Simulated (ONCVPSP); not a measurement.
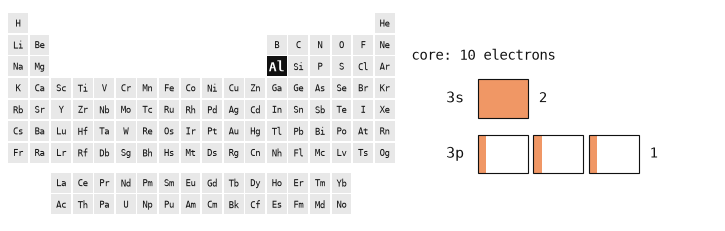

Fig. 1: Left, the place of aluminium in the periodic table; right, the valence shells of the reference configuration: a box for each of the 2l + 1 orbitals, shaded by the share of the shell that is filled, with the electron count at the right. The shells are those of the unaltered input.

## Al: pseudopotential generation

System: aluminium (Al, Z = 13), core [Ne], reference valence 3s2 3p1, valence charge 3. (This line and the method describe the unaltered input from which the odd one was made.)
Method: ONCV potential, PBE, scalar-relativistic, made with ONCVPSP 4.0.1.

Input file:
```
# ATOM AND REFERENCE CONFIGURATION
# atsym  z   nc   nv     iexc    psfile
  Al 13.00    3    2        4      upf
#
#   n    l    f
    1    0    2.00
    2    0    2.00
    2    1    6.00
    3    0    2.00
    3    1    1.00
#
# PSEUDOPOTENTIAL AND OPTIMIZATION
# lmax
    0
#
#   l,   rc,      ep,       ncon, nbas, qcut
    0    2.15    0.00    4    8    2.70
    1    2.70    0.00    4    8    3.10
#
# LOCAL POTENTIAL
# lloc, lpopt,  rc(5),   dvloc0
    4    5    2.10   -1.00
#
# VANDERBILT-KLEINMAN-BYLANDER PROJECTORs
# l, nproj, debl
    0    2    1.40
    1    2    1.20
#
# MODEL CORE CHARGE
# icmod, fcfact, rcfact
    3    3.25    1.10
#
# LOG DERIVATIVE ANALYSIS
# epsh1, epsh2, depsh
   -2.00    5.00    0.02
#
# OUTPUT GRID
# rlmax, drl
    6.00    0.01
#
# TEST CONFIGURATIONS
# ncnf
    4
# nvcnf
#   n    l    f
    2
    3    0    2.00
    3    1    0.00
#
    2
    3    0    1.00
    3    1    0.00
#
    2
    3    0    2.00
    3    1    0.50
#
    2
    3    0    1.00
    3    1    2.00
#
```

Hardware: 1 CPU thread, shared host.

Run as:
```bash
oncvpsp.x < Al.dat > Al.out
```

Log (extracts):
```
ONCVPSP  (Optimized Norm-Conservinng Vanderbilt PSeudopotential)
scalar-relativistic version 4.0.1

ONCVPSP  (Optimized Norm-Conservinng Vanderbilt PSeudopotential)
scalar-relativistic version 4.0.1 03/01/2019

While it is not required under the terms of the GNU GPL, it is
suggested that you cite D. R. Hamann, Phys. Rev. B 88, 085117 (2013)
in any publication utilizing these pseudopotentials.

Read ERROR, input data file line  18
Program will stop
```

Outcome:

```tsv
quantity	value
outcome	refused by the program
```

What went wrong:

The input is odd on purpose: lmax lowered by one with the lists unchanged. The generator stopped with the message “Read ERROR, input data file line 18”.

Cost: the ONCVPSP run behind this lasted 0.01 s of wall time on one thread (processor not recorded).
